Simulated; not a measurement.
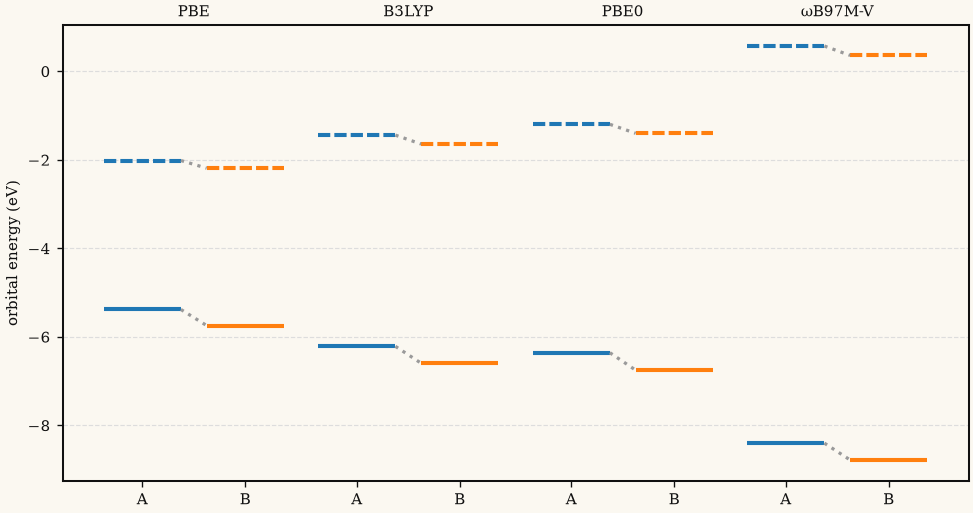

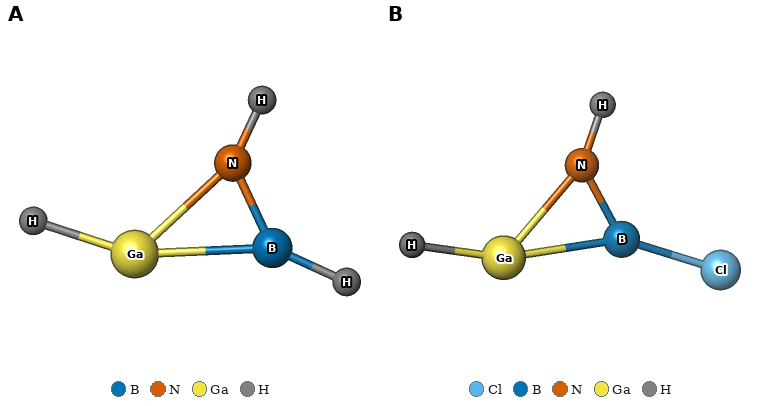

One change: A, GaBNH₃ (SMILES [BH]1[NH][GaH]1), becomes B, GaBNH₂Cl (SMILES Cl[B]1[NH][GaH]1). H on B is replaced by Cl. HOMO (solid) and LUMO (dashed) computed in def2-TZVPP at PBE0-D4/def2-TZVP geometries, both minima by their frequencies, gas phase. Empty levels above zero depend strongly on the basis.

Q: What does the change do to HOMO and LUMO?

A: PBE: the HOMO falls by 0.36 eV, the LUMO falls by 0.17 eV, and the separation goes from 3.37 to 3.56 eV. B3LYP: the HOMO falls by 0.38 eV, the LUMO falls by 0.20 eV, and the separation goes from 4.77 to 4.95 eV. PBE0: the HOMO falls by 0.39 eV, the LUMO falls by 0.20 eV, and the separation goes from 5.16 to 5.35 eV. ωB97M-V: the HOMO falls by 0.38 eV, the LUMO falls by 0.21 eV, and the separation goes from 8.97 to 9.14 eV.

Q: Do the functionals agree on the effect?

A: They agree on the direction for both levels; the HOMO shift lies between −0.39 and −0.36 eV and the LUMO shift between −0.21 and −0.17 eV, while the separations themselves differ by up to 5.6 eV between functionals.
